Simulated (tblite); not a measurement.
## CH$_{10}$BNSi$_{2}$: geometry relaxation

- system: CH$_{10}$BNSi$_{2}$
- method: GFN2-xTB geometry optimisation, gas phase (tblite 0.8.0)

It belongs to a series of runs on one base structure; here: H on Si replaced by BH2.

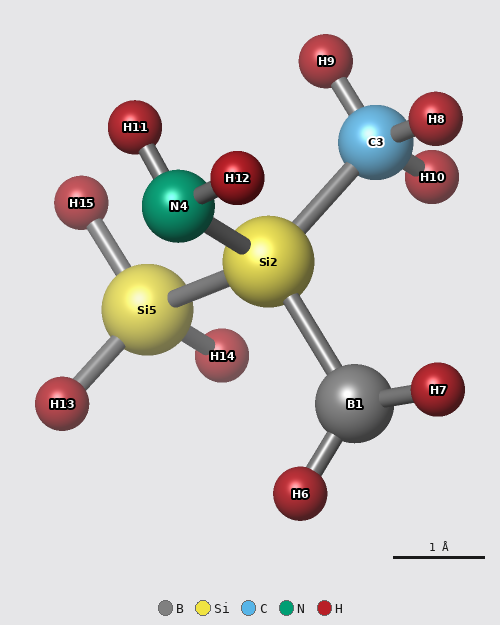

The structure as given in the input (ball-and-stick view, seen at a tilt; atoms are numbered from 1 in the order of the input).

## Input file
```
{"job": {"kind": "relax", "xc": "GFN2-xTB", "basis": "xTB"}, "charge": 0, "multiplicity": 1}
B     -0.589200     1.952600    -0.363900
Si    -0.133400     0.146300     0.128200
C     -1.088300    -1.070100    -0.901500
N     -0.506400    -0.110300     1.859100
Si     2.053600    -0.174700    -0.194800
H      0.095900     2.825700     0.018900
H     -1.744600     2.215100    -0.475500
H     -2.177100    -0.905900    -0.734800
H     -0.819800    -2.105900    -0.616700
H     -0.863600    -0.906100    -1.971800
H     -0.272100    -1.113900     2.080800
H     -1.544700    -0.028800     1.971000
H      2.812100     0.784800     0.623600
H      2.363800     0.037100    -1.627700
H      2.409300    -1.537800     0.183200
```

The first line tells a small driver script what to run in tblite; the rest is the geometry in Å.

Launched with:
```bash
OMP_NUM_THREADS=1 python <driver script> task.json out
```

## What the program printed
```
step      E/eV     max force
  0    -402.47500    1.751
  1    -402.64853    1.353
  2    -402.74891    0.967
  3    -402.82613    0.685
  4    -402.92565    0.608
  5    -402.95458    0.422
  6    -402.97402    0.374
  7    -402.99248    0.510
  8    -403.00895    0.448
  9    -403.02257    0.256
 10    -403.03115    0.194
 11    -403.03618    0.240
 12    -403.03972    0.224
 13    -403.04195    0.107
 14    -403.04308    0.082
 15    -403.04405    0.094
 16    -403.04539    0.149
 17    -403.04699    0.151
 18    -403.04837    0.092
 19    -403.04937    0.076
 20    -403.05026    0.096
 21    -403.05154    0.132
 22    -403.05337    0.166
 23    -403.05548    0.159
 24    -403.05742    0.119
 25    -403.05905    0.100
 26    -403.06056    0.131
 27    -403.06210    0.125
 28    -403.06343    0.114
 29    -403.06448    0.073
 30    -403.06533    0.069
 31    -403.06599    0.070
 32    -403.06660    0.089
 33    -403.06728    0.081
 34    -403.06797    0.074
 35    -403.06857    0.060
 36    -403.06904    0.054
 37    -403.06945    0.067
 38    -403.06997    0.077
 39    -403.07072    0.101
 40    -403.07160    0.076
 41    -403.07237    0.075
 42    -403.07297    0.071
 43    -403.07373    0.117
 44    -403.07449    0.128
 45    -403.07533    0.087
 46    -403.07609    0.093
 47    -403.07689    0.083
 48    -403.07799    0.124
 49    -403.07996    0.168
 50    -403.08207    0.200
 51    -403.08715    0.160
 52    -403.08872    0.276
 53    -403.09297    0.102
 54    -403.09494    0.112
 55    -403.09580    0.274
 56    -403.09905    0.146
 57    -403.10086    0.119
 58    -403.10554    0.164
 59    -403.10724    0.121
 60    -403.10998    0.157
 61    -403.11235    0.204
 62    -403.11486    0.164
 63    -403.11731    0.099
 64    -403.11814    0.106
 65    -403.12001    0.120
 66    -403.12466    0.221
 67    -403.13033    0.239
 68    -403.13448    0.143
 69    -403.13755    0.174
 70    -403.13952    0.158
 71    -403.14218    0.227
 72    -403.14472    0.178
 73    -403.14724    0.128
 74    -403.14807    0.081
 75    -403.14890    0.067
 76    -403.14947    0.053
 77    -403.15008    0.053
 78    -403.15074    0.078
 79    -403.15112    0.058
 80    -403.15130    0.036
 81    -403.15141    0.026
 82    -403.15156    0.024
 83    -403.15166    0.017
 84    -403.15170    0.013
 85    -403.15173    0.015
 86    -403.15177    0.017
 87    -403.15183    0.023
 88    -403.15194    0.027
 89    -403.15208    0.033
 90    -403.15222    0.032
 91    -403.15235    0.029
 92    -403.15248    0.031
 93    -403.15259    0.023
 94    -403.15267    0.023
 95    -403.15272    0.021
 96    -403.15277    0.018
 97    -403.15281    0.021
 98    -403.15285    0.017
 99    -403.15287    0.010
100    -403.15288    0.006
```

## Trajectory as extended XYZ (Å, eV, eV/Å), 14 of the 101 frames kept, from step=0 to step=100
```
15
Properties=species:S:1:pos:R:3:forces:R:3 step=0 energy=-402.47500
B    -0.5892    1.9526   -0.3639   -1.0770   0.7540   1.1570
Si   -0.1334    0.1463    0.1282   -0.0740   0.7590   0.9790
C    -1.0883   -1.0701   -0.9015   -0.8610  -0.8500  -0.6680
N    -0.5064   -0.1103    1.8591   -0.9140  -1.3220  -0.5850
Si    2.0536   -0.1747   -0.1948    1.0120  -0.0950  -0.0690
H     0.0959    2.8257    0.0189    0.0230   0.0210  -0.4600
H    -1.7446    2.2151   -0.4755    0.4530   0.1220  -0.4400
H    -2.1771   -0.9059   -0.7348    0.6800  -0.4150  -0.3280
H    -0.8198   -2.1059   -0.6167   -0.3950   0.4850  -0.4280
H    -0.8636   -0.9061   -1.9718   -0.3030  -0.3740   0.5510
H    -0.2721   -1.1139    2.0808   -0.3640   1.3730   0.0490
H    -1.5447   -0.0288    1.9710    1.2160  -0.0890   0.2380
H     2.8121    0.7848    0.6236    0.1260  -0.1950  -0.2060
H     2.3638    0.0371   -1.6277    0.1550  -0.0760   0.2710
H     2.4093   -1.5378    0.1832    0.3240  -0.1010  -0.0610
15
Properties=species:S:1:pos:R:3:forces:R:3 step=8 energy=-403.00895
B    -0.7062    2.0425   -0.1609    0.0100  -0.0910  -0.2370
Si   -0.1586    0.1785    0.1381   -0.2360   0.0800   0.3720
C    -1.1173   -1.0900   -0.9421   -0.1010  -0.0720  -0.0720
N    -0.5501   -0.1788    1.8199   -0.0390  -0.0790  -0.1450
Si    2.0943   -0.1997   -0.1782    0.1800   0.0200  -0.0380
H     0.0859    2.8992   -0.0599   -0.1390   0.0330   0.0590
H    -1.7664    2.3127   -0.5790    0.0400   0.1080   0.0610
H    -2.1922   -0.9739   -0.7912    0.0930  -0.0570  -0.1220
H    -0.8626   -2.1153   -0.6663   -0.0270   0.1300  -0.0910
H    -0.9093   -0.9686   -2.0041   -0.0730  -0.0530   0.0870
H    -0.2706   -1.0897    2.1675   -0.1120   0.2100  -0.0030
H    -1.5210   -0.0154    2.0692    0.2740  -0.0970   0.0790
H     2.9082    0.7548    0.5970    0.0050  -0.1860  -0.1040
H     2.4406    0.0169   -1.6004    0.0460  -0.0640   0.1860
H     2.5209   -1.5653    0.1683    0.0790   0.1200  -0.0330
15
Properties=species:S:1:pos:R:3:forces:R:3 step=15 energy=-403.04405
B    -0.7199    2.0463   -0.1929   -0.0360   0.0050   0.0070
Si   -0.1840    0.1828    0.1468   -0.0720  -0.0210   0.0570
C    -1.1306   -1.0884   -0.9542   -0.0380  -0.0430  -0.0500
N    -0.5525   -0.1876    1.8220   -0.0020  -0.0010  -0.0150
Si    2.0873   -0.2046   -0.1689    0.0650  -0.0060  -0.0050
H     0.0465    2.9183   -0.0514    0.0120  -0.0090   0.0310
H    -1.7755    2.3577   -0.5870   -0.0400  -0.0310  -0.0320
H    -2.2076   -0.9956   -0.8287   -0.0050   0.0060  -0.0010
H    -0.8660   -2.1093   -0.6864    0.0030   0.0030   0.0050
H    -0.9231   -0.9771   -2.0144    0.0360   0.0570  -0.0140
H    -0.2671   -1.0817    2.1948    0.0460   0.0480  -0.0490
H    -1.4999   -0.0158    2.1278    0.0560   0.0440   0.0200
H     2.9471    0.7151    0.5825    0.0000  -0.0100   0.0280
H     2.4733   -0.0016   -1.5735   -0.0190  -0.0110  -0.0060
H     2.5675   -1.5505    0.1618   -0.0080  -0.0300   0.0230
15
Properties=species:S:1:pos:R:3:forces:R:3 step=23 energy=-403.05548
B    -0.7594    2.0346   -0.1932    0.0200   0.0100  -0.0280
Si   -0.2074    0.1843    0.1399    0.1270  -0.0860  -0.0430
C    -1.1392   -1.0841   -0.9762   -0.0090  -0.0200  -0.0180
N    -0.5255   -0.1677    1.8201    0.0680   0.0130   0.0220
Si    2.0838   -0.2192   -0.1554   -0.0720  -0.0020   0.0170
H     0.0010    2.9003   -0.0138    0.0330   0.0990   0.0450
H    -1.7977    2.3410   -0.6261   -0.0960  -0.0030  -0.0500
H    -2.2190   -1.0061   -0.8708   -0.0170   0.0450   0.0000
H    -0.8734   -2.1075   -0.7226    0.0380  -0.0070  -0.0170
H    -0.9067   -0.9397   -2.0276    0.0000  -0.0110  -0.0160
H    -0.2108   -1.0542    2.1795   -0.0210  -0.0340   0.0710
H    -1.4389    0.0360    2.1947    0.0090  -0.0070   0.0200
H     2.9565    0.6814    0.6066   -0.0300   0.0100   0.0000
H     2.4674   -0.0252   -1.5612    0.0070  -0.0010  -0.0070
H     2.5648   -1.5658    0.1843   -0.0580  -0.0050   0.0030
15
Properties=species:S:1:pos:R:3:forces:R:3 step=31 energy=-403.06599
B    -0.7898    2.0289   -0.2005    0.0210  -0.0370   0.0080
Si   -0.2099    0.1807    0.1313    0.0580  -0.0390   0.0030
C    -1.1375   -1.0795   -1.0041    0.0030   0.0150   0.0060
N    -0.4614   -0.1506    1.8291   -0.0340  -0.0270  -0.0100
Si    2.0696   -0.2381   -0.1453   -0.0400   0.0080  -0.0050
H    -0.0682    2.9165    0.0425   -0.0380   0.0310   0.0170
H    -1.8199    2.3027   -0.6822    0.0040   0.0060  -0.0270
H    -2.2182   -0.9932   -0.9096    0.0010  -0.0120   0.0170
H    -0.8724   -2.1100   -0.7771   -0.0050   0.0260   0.0300
H    -0.8961   -0.9153   -2.0517    0.0060   0.0180   0.0080
H    -0.1641   -1.0377    2.2038    0.0320  -0.0150  -0.0170
H    -1.3458    0.0901    2.2479   -0.0330   0.0310   0.0080
H     2.9339    0.6569    0.6305    0.0030   0.0030  -0.0070
H     2.4635   -0.0504   -1.5474    0.0460  -0.0100  -0.0220
H     2.5119   -1.5931    0.2108   -0.0220   0.0000  -0.0100
15
Properties=species:S:1:pos:R:3:forces:R:3 step=38 energy=-403.06997
B    -0.8003    2.0240   -0.1996   -0.0060   0.0070  -0.0030
Si   -0.2049    0.1788    0.1306   -0.0130   0.0560  -0.0220
C    -1.1364   -1.0712   -1.0093    0.0070   0.0030   0.0160
N    -0.4573   -0.1619    1.8225    0.0140   0.0400   0.0200
Si    2.0703   -0.2447   -0.1545   -0.0760   0.0090   0.0120
H    -0.1245    2.9376    0.0804   -0.0070  -0.0250   0.0330
H    -1.8149    2.2803   -0.7246    0.0120  -0.0230  -0.0260
H    -2.2173   -0.9900   -0.9148    0.0040   0.0130   0.0100
H    -0.8711   -2.1013   -0.7838    0.0090  -0.0030   0.0000
H    -0.8914   -0.8977   -2.0548   -0.0110  -0.0110   0.0120
H    -0.1397   -1.0338    2.2134   -0.0170  -0.0210  -0.0080
H    -1.3132    0.1176    2.2743   -0.0080  -0.0260  -0.0120
H     2.9262    0.6454    0.6319    0.0410   0.0140   0.0150
H     2.4943   -0.0697   -1.5472    0.0330  -0.0020  -0.0510
H     2.4758   -1.6054    0.2137    0.0180  -0.0320   0.0020
15
Properties=species:S:1:pos:R:3:forces:R:3 step=46 energy=-403.07609
B    -0.8151    2.0292   -0.2018   -0.0210   0.0170   0.0030
Si   -0.2007    0.1984    0.1363    0.0200   0.0150  -0.0260
C    -1.1317   -1.0577   -0.9937   -0.0170  -0.0360  -0.0060
N    -0.4423   -0.1496    1.8324   -0.0170  -0.0060  -0.0220
Si    2.0714   -0.2435   -0.1764    0.0130  -0.0120   0.0260
H    -0.1927    2.9518    0.1630   -0.0650  -0.0180  -0.0050
H    -1.7925    2.2493   -0.8118    0.0860   0.0350   0.0050
H    -2.2116   -0.9794   -0.8903   -0.0170   0.0090   0.0110
H    -0.8623   -2.0862   -0.7686    0.0130  -0.0310   0.0210
H    -0.8985   -0.8922   -2.0427    0.0020   0.0200   0.0040
H    -0.1452   -1.0426    2.1940   -0.0070   0.0140  -0.0010
H    -1.3116    0.1111    2.2736    0.0410  -0.0180  -0.0240
H     2.9386    0.6290    0.6207    0.0170   0.0000   0.0040
H     2.5496   -0.0951   -1.5590   -0.0570   0.0120   0.0090
H     2.4404   -1.6145    0.2024    0.0080  -0.0010   0.0020
15
Properties=species:S:1:pos:R:3:forces:R:3 step=54 energy=-403.09494
B    -0.8659    2.0404   -0.2178    0.0460   0.0870   0.0410
Si   -0.1797    0.2394    0.1186   -0.0140   0.0470   0.0370
C    -1.1299   -1.0435   -0.9614   -0.0120   0.0130  -0.0280
N    -0.3697   -0.1288    1.8170   -0.0810  -0.0200   0.0380
Si    2.0852   -0.2608   -0.1769    0.0800  -0.0160  -0.0410
H    -0.5581    2.9713    0.4251    0.0090  -0.0950   0.0190
H    -1.6088    2.2583   -1.0953    0.0330  -0.0160  -0.0590
H    -2.2078   -0.9696   -0.8337   -0.0080  -0.0040   0.0220
H    -0.8473   -2.0701   -0.7390    0.0170   0.0330  -0.0380
H    -0.9219   -0.8577   -2.0112   -0.0100  -0.1000  -0.0490
H    -0.1120   -1.0500    2.1348    0.0490  -0.0080   0.0200
H    -1.2324    0.1295    2.2704    0.0000   0.0350   0.0280
H     3.0131    0.5598    0.6144   -0.0650  -0.0420  -0.0210
H     2.5701   -0.1511   -1.5617   -0.0610   0.0300   0.0190
H     2.3608   -1.6592    0.1948    0.0160   0.0580   0.0120
15
Properties=species:S:1:pos:R:3:forces:R:3 step=62 energy=-403.11486
B    -0.8540    2.0600   -0.2222    0.0340  -0.0370  -0.0140
Si   -0.1733    0.2614    0.1117   -0.1230  -0.0220  -0.0140
C    -1.1285   -1.0395   -0.9535   -0.0090  -0.0250   0.0090
N    -0.3852   -0.1402    1.7964    0.0040   0.0280   0.0790
Si    2.0783   -0.2595   -0.1817    0.1560  -0.0370  -0.0350
H    -0.7845    2.9214    0.5661    0.0040  -0.0230   0.0100
H    -1.3573    2.3241   -1.2454    0.0450   0.0430  -0.0180
H    -2.1999   -0.9719   -0.7693    0.0150  -0.0340  -0.0650
H    -0.8202   -2.0509   -0.6987   -0.0180  -0.0150  -0.0150
H    -0.9687   -0.9149   -2.0221   -0.0050   0.0460   0.0690
H    -0.0958   -1.0504    2.1187   -0.0230   0.0210   0.0310
H    -1.2344    0.1267    2.2685    0.0140  -0.0190   0.0130
H     3.0454    0.5223    0.5995   -0.0680   0.0420  -0.0280
H     2.4994   -0.1276   -1.5840    0.0080  -0.0040   0.0250
H     2.3743   -1.6528    0.1941   -0.0340   0.0340  -0.0480
15
Properties=species:S:1:pos:R:3:forces:R:3 step=69 energy=-403.13755
B    -0.8068    2.0410   -0.2339   -0.0900   0.0710  -0.0190
Si   -0.2046    0.2278    0.1357   -0.0530   0.0330  -0.0640
C    -1.1434   -1.0666   -0.9495   -0.0250  -0.0130  -0.0300
N    -0.3984   -0.1320    1.8341    0.0400  -0.0140  -0.0400
Si    2.0593   -0.2521   -0.2145   -0.0060   0.0220   0.0170
H    -0.8883    2.8369    0.6220    0.0140   0.0090  -0.0450
H    -1.1073    2.4011   -1.3131    0.1040  -0.0670   0.1230
H    -2.2206   -1.0169   -0.8063   -0.0010  -0.0650   0.1000
H    -0.8139   -2.0757   -0.7122   -0.0900  -0.0070  -0.0280
H    -0.9765   -0.9113   -2.0118    0.1140   0.0270   0.0120
H    -0.0846   -1.0231    2.1852   -0.0160   0.0030   0.0180
H    -1.2334    0.1434    2.3262    0.0060   0.0050  -0.0410
H     2.9744    0.5800    0.5785   -0.0160  -0.0340  -0.0490
H     2.4794   -0.1003   -1.6171   -0.0190  -0.0130   0.0840
H     2.3605   -1.6442    0.1546    0.0390   0.0400  -0.0370
15
Properties=species:S:1:pos:R:3:forces:R:3 step=77 energy=-403.15008
B    -0.7759    2.0404   -0.2270    0.0300  -0.0060   0.0250
Si   -0.2354    0.2085    0.1394    0.0120   0.0270  -0.0130
C    -1.1563   -1.0969   -0.9407   -0.0190  -0.0220   0.0090
N    -0.4225   -0.1393    1.8386   -0.0050   0.0180   0.0070
Si    2.0305   -0.2322   -0.2254    0.0510   0.0090  -0.0090
H    -0.9455    2.8051    0.6420   -0.0180   0.0350  -0.0180
H    -0.8655    2.4553   -1.3189    0.0020  -0.0290   0.0230
H    -2.2313   -1.0637   -0.7844   -0.0450   0.0090  -0.0250
H    -0.8309   -2.1066   -0.7066    0.0210  -0.0270  -0.0040
H    -0.9727   -0.9324   -1.9984   -0.0140  -0.0020   0.0010
H    -0.1001   -1.0145    2.2198   -0.0090  -0.0100  -0.0210
H    -1.2682    0.1370    2.3109   -0.0020  -0.0030   0.0100
H     2.9402    0.6215    0.5450    0.0050  -0.0030   0.0070
H     2.4313   -0.0601   -1.6275   -0.0200   0.0020   0.0040
H     2.3980   -1.6140    0.1115    0.0110   0.0020   0.0040
15
Properties=species:S:1:pos:R:3:forces:R:3 step=85 energy=-403.15173
B    -0.7626    2.0436   -0.2191   -0.0050  -0.0030  -0.0010
Si   -0.2352    0.2070    0.1400    0.0000   0.0030   0.0040
C    -1.1622   -1.1031   -0.9363    0.0020   0.0010   0.0030
N    -0.4283   -0.1376    1.8400    0.0000  -0.0090   0.0020
Si    2.0358   -0.2268   -0.2263    0.0020   0.0010   0.0030
H    -0.9549    2.8157    0.6391    0.0030  -0.0030  -0.0060
H    -0.8303    2.4532   -1.3135    0.0020  -0.0040  -0.0110
H    -2.2387   -1.0704   -0.7822   -0.0010   0.0070  -0.0040
H    -0.8329   -2.1124   -0.7018   -0.0010  -0.0020   0.0060
H    -0.9805   -0.9428   -1.9952   -0.0050   0.0100   0.0010
H    -0.1128   -1.0193    2.2116   -0.0050  -0.0140   0.0000
H    -1.2811    0.1296    2.3055    0.0060   0.0040   0.0010
H     2.9462    0.6278    0.5426    0.0000   0.0020  -0.0030
H     2.4182   -0.0498   -1.6328   -0.0040   0.0040   0.0060
H     2.4149   -1.6066    0.1066    0.0050   0.0030   0.0000
15
Properties=species:S:1:pos:R:3:forces:R:3 step=92 energy=-403.15248
B    -0.7577    2.0392   -0.2247   -0.0160  -0.0090  -0.0250
Si   -0.2331    0.2053    0.1473    0.0010  -0.0120   0.0030
C    -1.1668   -1.0968   -0.9330    0.0010   0.0000   0.0030
N    -0.4240   -0.1522    1.8449   -0.0120   0.0040   0.0020
Si    2.0384   -0.2232   -0.2210    0.0010   0.0180  -0.0060
H    -0.9561    2.8203    0.6228    0.0050   0.0110   0.0050
H    -0.8243    2.4324   -1.3261    0.0060   0.0020   0.0140
H    -2.2440   -1.0613   -0.7835    0.0070   0.0110   0.0150
H    -0.8407   -2.1068   -0.6971   -0.0080  -0.0020  -0.0200
H    -0.9837   -0.9325   -1.9911    0.0100  -0.0100   0.0050
H    -0.1324   -1.0471    2.2056   -0.0070   0.0040  -0.0080
H    -1.2683    0.1336    2.3149    0.0070  -0.0040   0.0120
H     2.9499    0.6368    0.5409   -0.0050  -0.0020   0.0020
H     2.4114   -0.0394   -1.6288    0.0020  -0.0010  -0.0050
H     2.4270   -1.6004    0.1070    0.0070  -0.0100   0.0040
15
Properties=species:S:1:pos:R:3:forces:R:3 step=100 energy=-403.15288
B    -0.7574    2.0344   -0.2282    0.0050   0.0020  -0.0020
Si   -0.2333    0.2017    0.1526    0.0000   0.0010  -0.0020
C    -1.1680   -1.0958   -0.9311    0.0010  -0.0020  -0.0010
N    -0.4256   -0.1595    1.8493   -0.0030  -0.0010  -0.0020
Si    2.0396   -0.2190   -0.2212   -0.0010   0.0020  -0.0010
H    -0.9517    2.8244    0.6128    0.0010  -0.0040   0.0010
H    -0.8168    2.4215   -1.3318   -0.0020   0.0000   0.0040
H    -2.2446   -1.0522   -0.7804    0.0020  -0.0010   0.0000
H    -0.8493   -2.1096   -0.7020   -0.0030  -0.0030   0.0030
H    -0.9821   -0.9292   -1.9882   -0.0020   0.0010  -0.0020
H    -0.1466   -1.0616    2.2015   -0.0030   0.0020   0.0000
H    -1.2615    0.1366    2.3277    0.0040   0.0010   0.0000
H     2.9470    0.6449    0.5410   -0.0030  -0.0010   0.0000
H     2.4103   -0.0336   -1.6297   -0.0010   0.0000   0.0020
H     2.4356   -1.5951    0.1058    0.0030   0.0020   0.0010
```

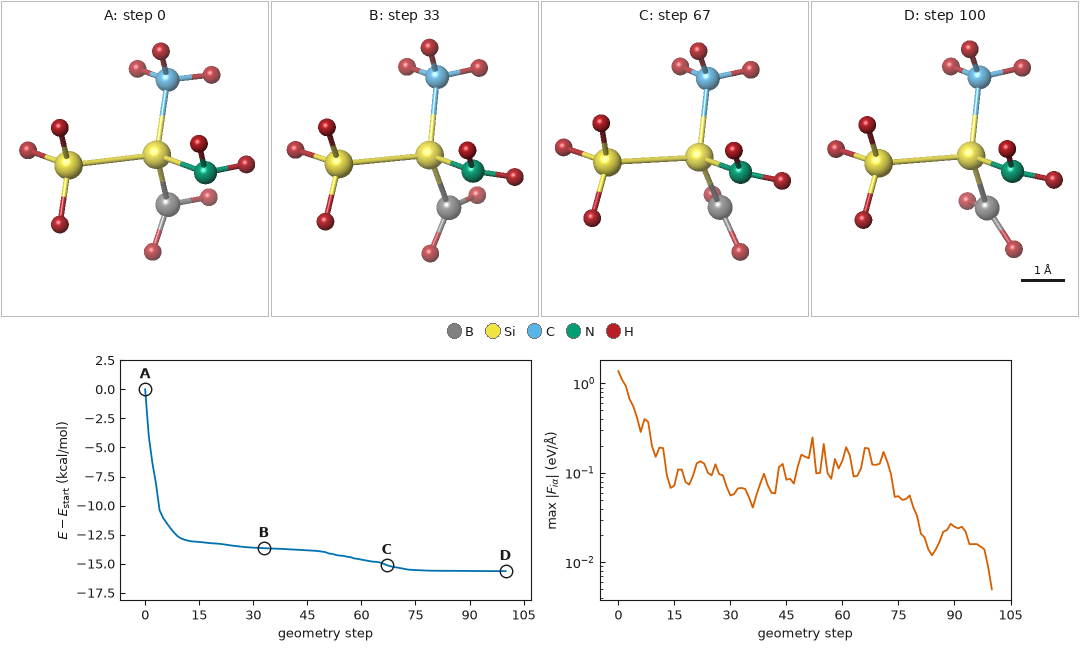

Frames of the relaxation (ball-and-stick view, seen at a tilt) above the curves, on which the letters mark them (steps are counted from 0).

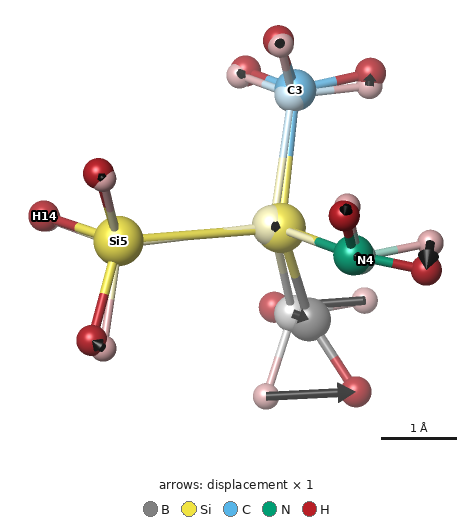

Start (faint) and end (solid) with the displacements as black arrows, at true length (ball-and-stick view, seen at a tilt). The two geometries are laid on each other by the best rigid fit. The atom that moves furthest after the best rigid fit is H7 (1.28 Å). By element the largest moves are H 1.28 Å, B 0.23 Å, Si 0.12 Å, N 0.09 Å, C 0.09 Å. Distances before and after: Si2–Si5 2.234 → 2.342 Å, Si2–C3 1.858 → 1.932 Å, N4–H11 1.054 → 1.008 Å, Si2–N4 1.789 → 1.745 Å. Among the angles that change: Si2–N4–H11 107.1° → 119.6°, Si2–N4–H12 107.4° → 119.5°, N4–Si2–Si5 108.9° → 103.0°. Over 100 geometry steps the energy falls by 15.6 kcal/mol. Largest force component: 1.4 eV/Å at the start, 0.005 eV/Å at the end. (Atoms are counted from 1 in the order of the input.)

## Results in brief

```tsv
quantity	value
outcome	converged
total energy	−403.1529 eV
hardware	1 CPU thread, shared host
wall time	1.1 s
peak memory	0.18 GiB
```

Hardware used: one thread of Arm Neoverse N1. The machine was shared with other jobs.
